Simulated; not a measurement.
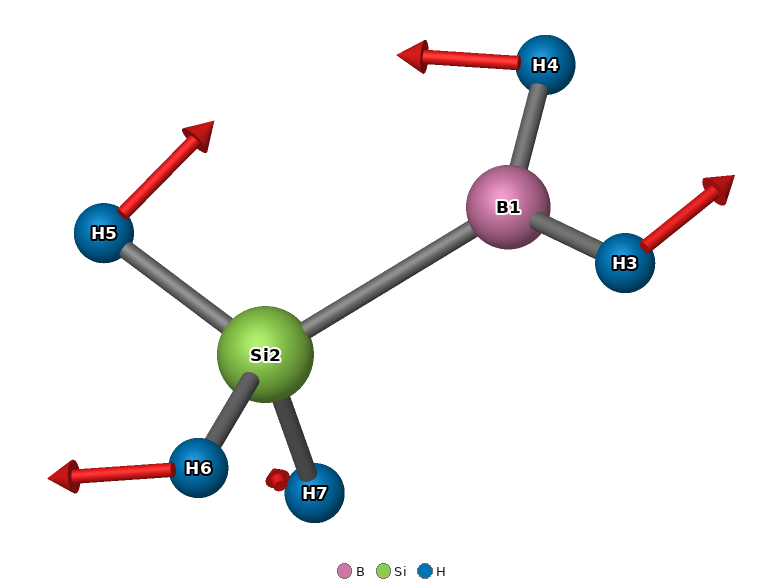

The arrows show one normal mode. Harmonic vibrations computed with RKS PBE0-D4/def2-TZVP at a stationary point of the same level.

Question: What kind of motion is it?

Answer: Mostly angle bending.

Question: Estimate its harmonic wavenumber.

Answer: 437 cm⁻¹; it is mode 3 of 15 counted from the lowest.

Timing: the PBE0-D4/def2-TZVP vibrational analysis behind this (7 atoms in its input) took 17 s (wall time) on 4 threads of Arm Neoverse V1. The host was shared, so the time is rough. The program was a development build.
